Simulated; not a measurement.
# Transmission over the surface Brillouin zone: Ag(111) / 2 x (2 Pt(111), 2 Ag(111)) / Ag(111)

Electrons pass Ag(111) / 2 x (2 Pt(111), 2 Ag(111)) / Ag(111) along the stacking direction (PBE). Each point is one wave vector in the plane, which is kept on the way through; one spin is counted, at 0.01 eV from the Fermi level. The mesh has 28 × 28 points. All parts share one lattice in the plane, so those that would have another are stretched or squeezed there. The atoms stand where they were built, without relaxation. Spin–orbit coupling is left out.

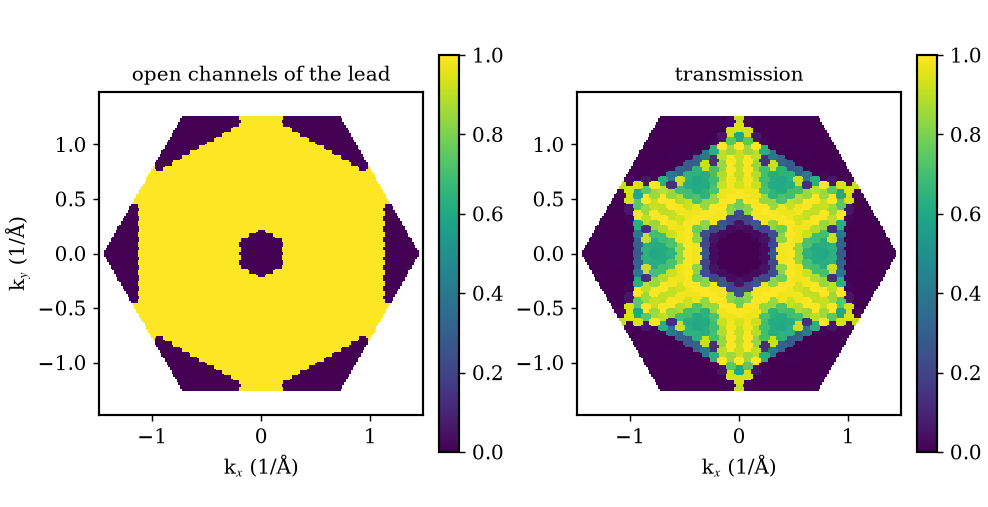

Averaged over the zone the lead offers 0.78 channels a cell and 0.45 passes, 57 %. Over 22 % of the zone the lead has no channel at this energy, so nothing can pass there.

Unless a measurement is named, the values are calculated.

Measured cost: 2 min on 4 threads of Intel Xeon Platinum 8259CL at 2.50GHz (Skylake/Cascade Lake), shared host (SCF and transmission, PBE, Ag11Pt4, 15 atoms, k-mesh 15×15×1, cutoff 420 eV).
